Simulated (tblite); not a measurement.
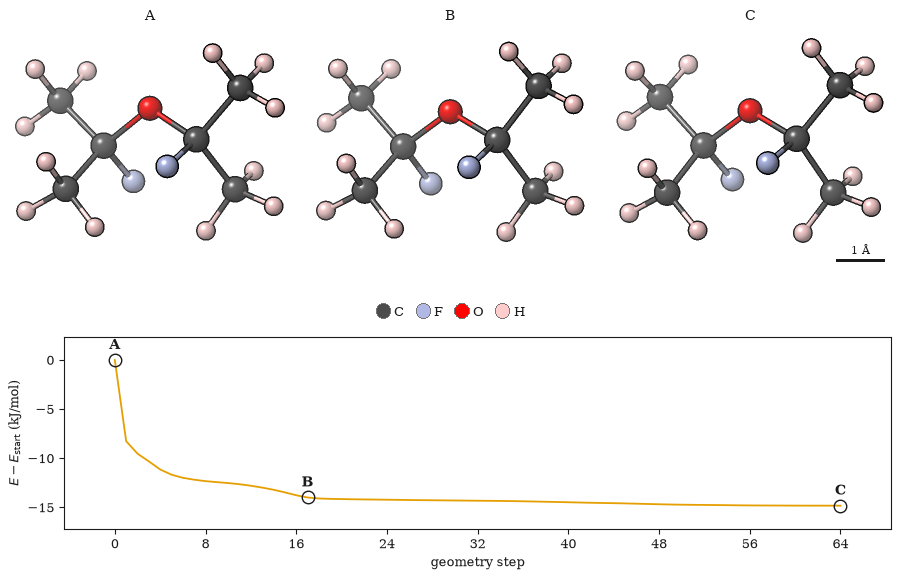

Frames of a relaxation of C6H12F2O, marked on the history of the run. The picture is a ball-and-stick view, seen at a tilt.

All numbers below come from tblite 0.8.0, GFN2-xTB geometry optimisation, gas phase. 

Describe the path.

The energy falls by 14.8 kJ/mol in 64 geometry steps. The largest moves after the best rigid fit, 0.22 Å, are those of H atoms. By element the largest moves are H 0.22 Å, F 0.12 Å, C 0.12 Å, O 0.05 Å. Near-neighbour distances that change, for instance: C–F 1.358 → 1.402 Å, C–O 1.421 → 1.394 Å, C–C 1.507 → 1.525 Å, C–H 1.104 → 1.086 Å. Bond angles that change, for instance: C–O–C 118.4° → 122.8°, H–C–H 106.1° → 108.8°, C–C–H 111.9° → 109.5°. Cost: 0.7 s on 1 thread of Arm Neoverse N1, on a shared host. From step 0 to 17: an H atom moves most (0.13 Å), energy −14.0 kJ/mol. From step 17 to 64: H atoms move most (0.14 Å), energy −0.83 kJ/mol.
